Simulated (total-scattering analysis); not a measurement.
# Pair distribution function of liquid CsBr

Liquid CsBr at 950 K, in a periodic box of 56 atoms; ab initio molecular dynamics, DFT, PBE, plane waves, PAW, Langevin thermostat, no spin, fixed volume, run in the unnamed code. The density is 3.10 g/cm³, the mean pressure 0.9 GPa. All curves are averages over 1.0 ps. That is long enough for bond lengths and angles, too short for slow changes of the network. It starts from the last frame of a classical run.

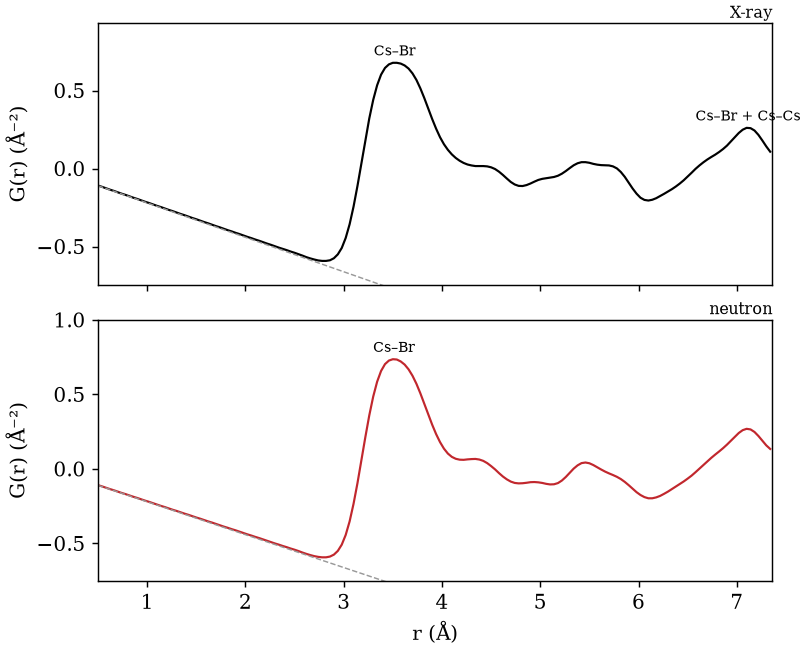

In the X-ray curve the peak at 3.52 Å comes mainly from Cs–Br pairs and that at 7.11 Å from Cs–Br and Cs–Cs pairs together. In the neutron curve the peak at 3.51 Å comes mainly from Cs–Br pairs. X-rays bring out Cs–Cs (37 % of their weight at Q = 0, 20 % for neutrons), neutrons Br–Br (31 % against 15 %). At small r no two atoms meet, and G(r) follows −4πρ₀r (dashed) with ρ₀ = 0.0175 atoms per Å³. Measured curves are checked by that slope. The curves include the broadening of a measurement up to Q = 20 Å⁻¹ with a Lorch window.

Values given without a source come from calculations.

The run (unnamed code, dynamics stopped short of 332 steps, PBE, CsBr, 56 atoms, k-mesh 1×1×1, cutoff 420 eV) took 67 min on 4 threads of Arm Neoverse V2, shared host.
